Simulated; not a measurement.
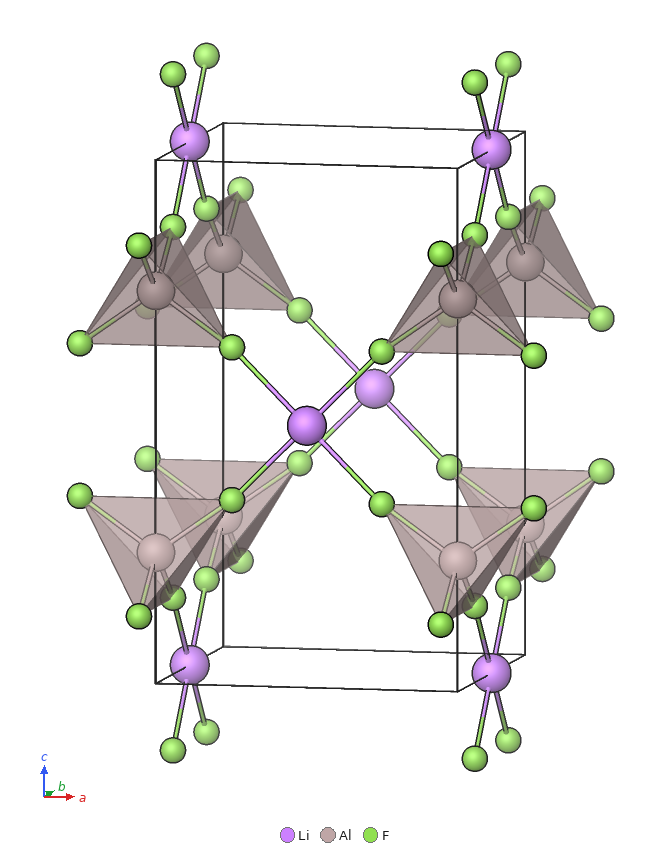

The figure gives a polyhedral picture of the atoms, viewed slightly off an axis. Thin lines show the conventional unit cell, with boundary atoms drawn in all their periodic places. Some atoms of the next cells are drawn as well.

LiAlF$_{4}$, space group P4_2/mmc (No. 131), a = 5.502 Å, b = 5.502 Å, c = 9.382 Å, α = 90.00°, β = 90.00°, γ = 90.00°. The structure comes from a structure type filled with these elements by a generator (whether the compound takes this form wasn't checked). Earlier steps of the study may have refined or changed the cell and positions. A calculation with the program used it as input.

This one geometry was computed with an electronic-structure code (DFT, plane waves, PAW) at three levels of theory: PBE, r2SCAN and LDA.

Q: Which level gives the highest pressure at this volume, and what does that say about its equilibrium volume?

A: Highest: PBE (0.0 GPa), which points to the largest equilibrium volume. Lowest, with the smallest volume: LDA (-2.6 GPa). Levels within 0.5 GPa of each other can't be told apart.

Q: How does the band gap change with the level of theory?

A: PBE: a gap of 6.66 eV, indirect; LDA: a gap of 6.71 eV, indirect; r2SCAN: a gap of 7.62 eV, indirect.

Q: Collect the results in a table.

A:
| level | cutoff (eV) | k-mesh of the run's cell | gap (eV) | pressure (GPa) |
| --- | --- | --- | --- | --- |
| PBE | 420 | 4×4×4 | 6.66 | 0.0 |
| r2SCAN | 500 | 4×4×4 | 7.62 | -1.5 |
| LDA | 420 | 4×4×4 | 6.71 | -2.6 |

Gaps are taken on the k-mesh, the band path or extra points of each run.

Wall time of the runs with 12 atoms in the input: LDA single point, 24 s; PBE single point, 24 s; r2SCAN single point, 48 s. They ran on 4 threads of Arm Neoverse V1. Launch command: `dft run input.yaml --threads 4 --pin off --max-ram 8192MiB --backend cpu --events-out ev --progress --plain --runs-dir out`. This isn't a like-for-like benchmark. The hosts were shared, and the program was a development build.
